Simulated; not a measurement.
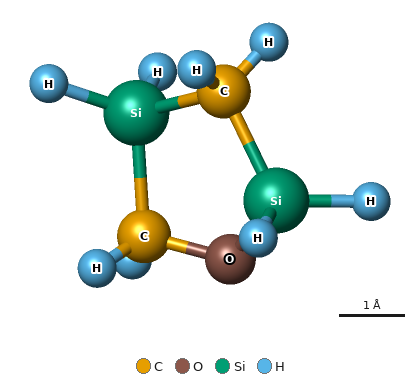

**Figure 1.** The structure as given in the input (ball-and-stick view, seen at a tilt). Bond lengths as drawn: C–H 1.09 to 1.10 Å, C–O 1.43 Å, C–Si 1.88 to 1.91 Å, H–Si 1.48 to 1.49 Å and O–Si 1.66 Å.

# Single-point calculation, with input and output: C2H8OSi2

C2H8OSi2, SMILES C1O[SiH2]C[SiH2]1, set up with RKS PBE0/aug-pcseg-2.

The geometry comes from this level: PBE0-D4/def2-TZVP.

Input file
```yaml
crystal:
  periodic: [false, false, false]
  atoms:
    - {symbol: C, position_ang: [-0.635937, 1.397526, 0.316048]}
    - {symbol: O, position_ang: [-1.570227, 0.327439, 0.169208]}
    - {symbol: Si, position_ang: [-0.966287, -1.210579, 0.300380]}
    - {symbol: C, position_ang: [0.812583, -1.054908, -0.276099]}
    - {symbol: Si, position_ang: [1.006681, 0.809009, -0.458350]}
    - {symbol: H, position_ang: [-0.513728, 1.654907, 1.376144]}
    - {symbol: H, position_ang: [-1.047967, 2.278378, -0.182460]}
    - {symbol: H, position_ang: [-1.819172, -2.092586, -0.533017]}
    - {symbol: H, position_ang: [-1.012131, -1.677507, 1.714601]}
    - {symbol: H, position_ang: [1.510664, -1.462133, 0.458042]}
    - {symbol: H, position_ang: [0.982145, -1.564011, -1.226651]}
    - {symbol: H, position_ang: [2.195725, 1.358370, 0.248478]}
    - {symbol: H, position_ang: [1.078153, 1.201292, -1.891424]}
basis:
  gaussian: {orbitals: aug-pcseg-2, final_grid: {core_spheres: 8, valence_spheres: 7, degree: 23}}
hamiltonian: {xc: {name: PBE0}}
accuracy: high
charge: 1
output: {forces: true}
```

Launched with:
```bash
dft run in.yaml --threads 4 --pin off --events-out ev --progress --plain --max-ram 10444MiB
```

Log
```
Error: YAML parse error: error: line 21 column 1: unknown field `charge`, expected one of crystal, accuracy, basis, kpoints, hamiltonian, magnetization, projection, total_charge, correlation, batch, efield, external_charges, scf, relax, neb, saddle, md, ramp, phonons, dielectric, real_time, elastic, magnetic_configurations, gw, evaluate, workflow, output, checkpoint, execution
  --> <input>:21:1
   |
19 | hamiltonian: {xc: {name: PBE0}}
20 | accuracy: high
21 | charge: 1
   | ^ unknown field `charge`, expected one of crystal, accuracy, basis, kpoints, hamiltonian, magnetization, projection, total_charge, correlation, batch, efield, external_charges, scf, relax, neb, saddle, md, ramp, phonons, dielectric, real_time, elastic, magnetic_configurations, gw, evaluate, workflow, output, checkpoint, execution
22 | output: {forces: true}
   |
```

Outcome

| quantity | value |
| --- | --- |
| outcome | refused by the program |
| hardware | 4 threads of Arm Neoverse V1, 23 GiB of memory available, shared host |

What went wrong

A setting was made wrong on purpose: key. The program refused the input: “YAML parse error: error: line 21 column 1: unknown field `charge`, expected one of crystal, accuracy, basis, kpoints, hamiltonian, magnetization, projection, total_charge, correlation, batch, efield, external_charges, scf, relax, neb, saddle, md, ramp, phonons, dielectric, real_time, elastic, magnetic_configurations, …”

Run time: the run behind this (13 atoms in its input) lasted 0.05 s of wall time on 4 threads of Arm Neoverse V1. The machine was shared, and the program was a development build.
